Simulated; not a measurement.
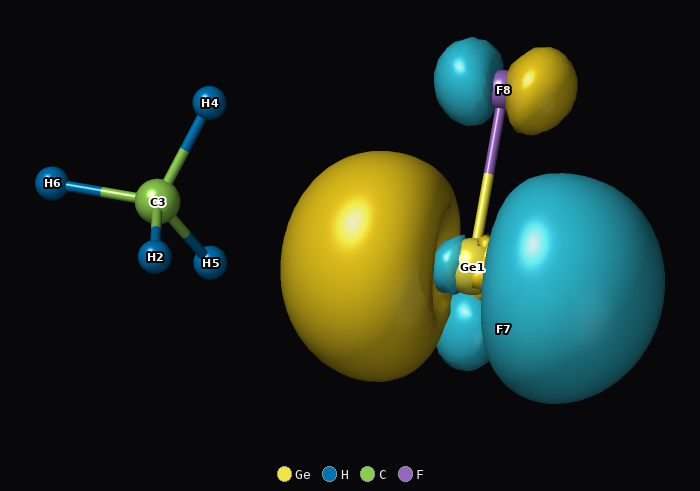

The picture shows: F$_{2}$Ge···CH$_{4}$. The LUMO at ±0.15 Å⁻³ᐟ² (yellow and cyan are the two phases), seen at a tilt.

Level of theory: RKS PBE/def2-SVPD.

Input file:

```
crystal:
  periodic: [false, false, false]
  atoms:
    - { symbol: Ge, position_ang: [-0.954655, -0.019555, 0.227658] }
    - { symbol: H, position_ang: [1.424598, 0.035586, 1.604904] }
    - { symbol: C, position_ang: [2.158803, 0.014114, 0.773635] }
    - { symbol: H, position_ang: [2.300661, -1.026503, 0.43191] }
    - { symbol: H, position_ang: [1.828547, 0.648064, -0.070866] }
    - { symbol: H, position_ang: [3.113299, 0.415223, 1.161693] }
    - { symbol: F, position_ang: [-0.6356, 1.320312, -0.924504] }
    - { symbol: F, position_ang: [-0.568053, -1.387241, -0.867031] }
basis:
  gaussian: { orbitals: def2-SVPD }
hamiltonian:
  xc: pbe
relax:
  f_tol: 0.03
  max_steps: 50
output:
  orbitals: {}
```

Command:

```sh
dft run input.yaml --threads 4 --pin off --max-ram 5120MiB --backend cpu --events-out ev --progress --plain --runs-dir out
```

The fields are those of the run's last geometry, not of the input's.

> Describe this orbital and give its energy.

Its weight (Hirshfeld) is mainly on Ge1 (about 80 %), F8 (about 5 %) and F7 (about 5 %). Its energy is −3.48 eV.

Timing: the PBE/def2-SVPD relaxation behind this (8 atoms in its input) took 10 s (wall time) on 4 threads of Intel Xeon 6975P-C (Granite Rapids), with a peak memory of 0.19 GiB. The host was shared, so the time is rough. The program was a development build.
